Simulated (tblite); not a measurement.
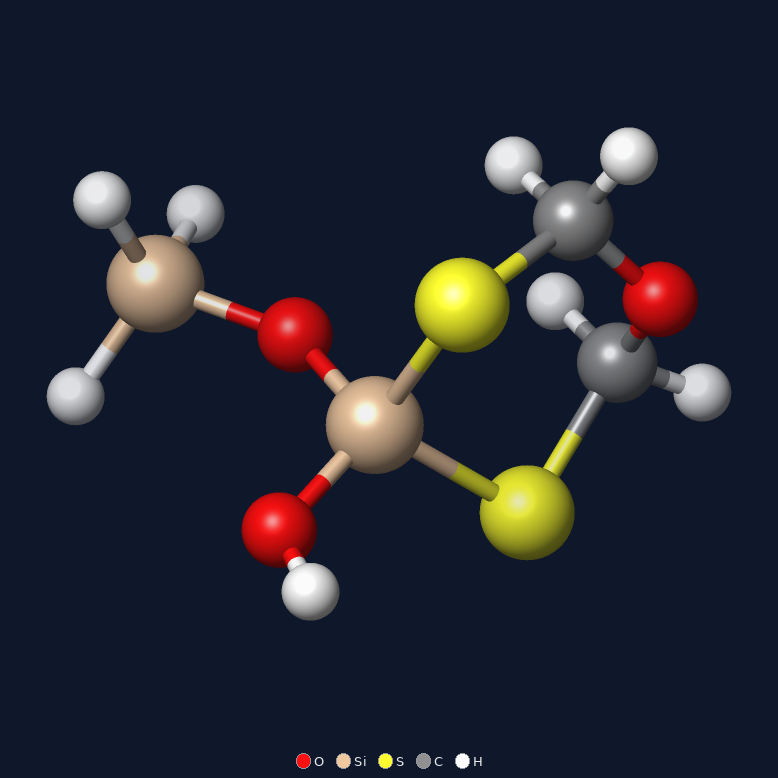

The computed structure is the end point of a GFN2-xTB optimisation. A GFN2-xTB frequency run at this geometry shows a minimum.

Draw it as a skeletal formula.

SMILES: O[Si]1(O[SiH3])SCOCS1

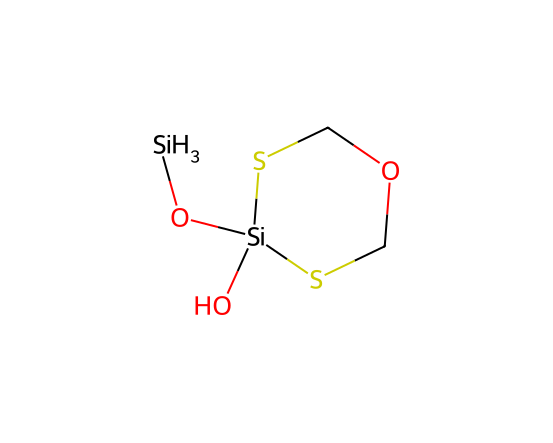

The GFN2-xTB harmonic vibrations run behind this (17 atoms in its input) took 0.84 s of wall time on one thread of AMD EPYC 9R45, with a peak memory of 0.18 GiB. The host was shared with other jobs, which can slow a run.
